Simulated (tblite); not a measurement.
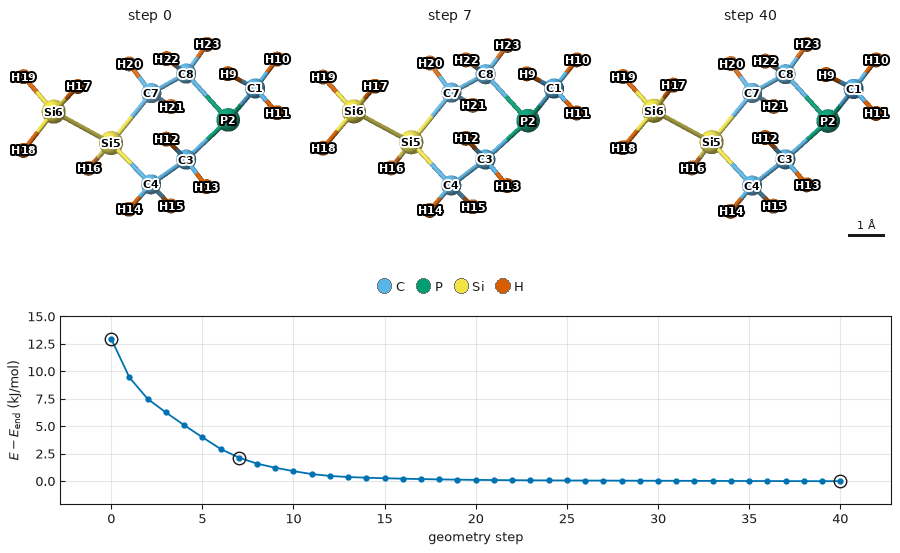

Frames of a relaxation of C5H15PSi2, marked on the history of the run. A ball-and-stick model, seen at a tilt.

Method: GFN2-xTB geometry optimisation, gas phase (tblite 0.8.0). 

What happens along the run?

Answer. After 40 geometry steps the energy has fallen by 13.0 kJ/mol. H17 moves most after the best rigid fit: 0.15 Å. Largest moves by element: H 0.15 Å, Si 0.05 Å, C 0.05 Å, P 0.05 Å. Near-neighbour distances that change, for instance: C4–Si5 1.881 → 1.911 Å, Si6–H17 1.496 → 1.470 Å, Si6–H18 1.488 → 1.465 Å, C3–C4 1.546 → 1.525 Å. Among the angles between lasting bonds that change: Si5–Si6–H17 108.9° → 114.0°, C3–C4–Si5 115.2° → 111.3°, C4–Si5–H16 110.8° → 107.2°. From step 0 to 7: H17 moves most (0.08 Å), energy −10.8 kJ/mol. From step 7 to 40: H17 moves most (0.07 Å), energy −2.15 kJ/mol.
